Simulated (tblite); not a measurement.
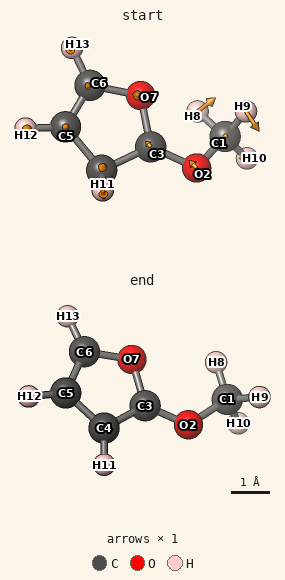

The structure of C₅H₆O₂ (charge +1, multiplicity 2) before (top) and after (bottom) a relaxation, at one scale. The orange arrows give the displacements, at their true length.

Style: ball-and-stick. Shown at a tilt.

Computed with GFN2-xTB geometry optimisation, gas phase in tblite. 

What changed between the two?

The atom that moves furthest after the best rigid fit is H8 (0.68 Å). By element the largest moves are H 0.68 Å, O 0.39 Å, C 0.34 Å. Among the contacts that change: C4–C5 1.505 → 1.386 Å, O2–C3 1.357 → 1.277 Å, C5–C6 1.321 → 1.390 Å, C3–C4 1.489 → 1.420 Å. Among the angles between lasting bonds that change: C5–C4–H11 111.9° → 128.9°, C1–O2–C3 108.2° → 123.3°, C3–C4–H11 112.6° → 125.4°. Groups turn about O2–C3 by about 25°, C1–O2 by about 20°. The energy falls by 46.6 kcal/mol in 90 geometry steps. Cost: 0.32 s on 1 thread of Arm Neoverse V2, on a shared host.
